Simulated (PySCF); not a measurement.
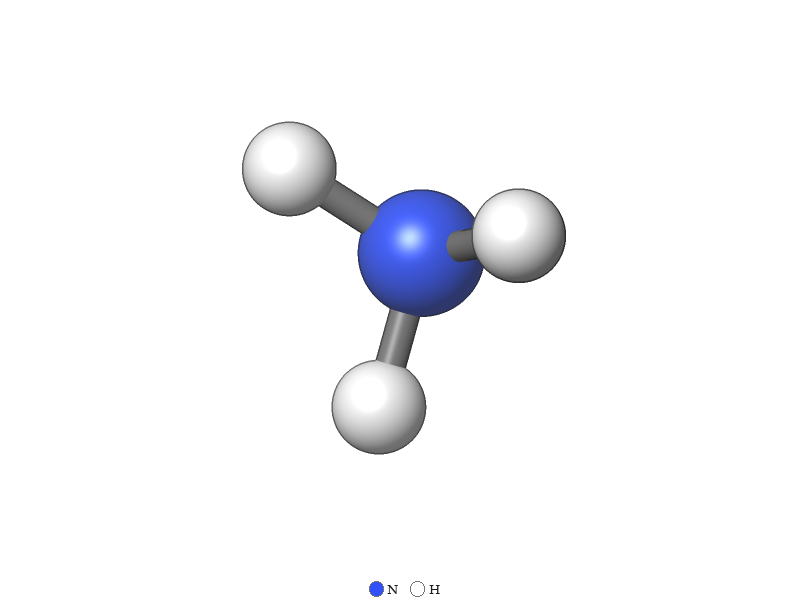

The computed structure is the end point of a PBE0-D4/def2-TZVP optimisation. No frequency run is at hand to confirm it as a minimum. Properties computed with RHF-CCSD(T), frozen core/def2-TZVPP, density fitting (PySCF 2.14.0).

What is the T1 diagnostic?

0.006.

A run of the CCSD(T)/def2-TZVPP calculation behind this (4 atoms in its input) took 4.4 s of wall time on 4 threads of Arm Neoverse V1. The host was shared, so the time is rough.
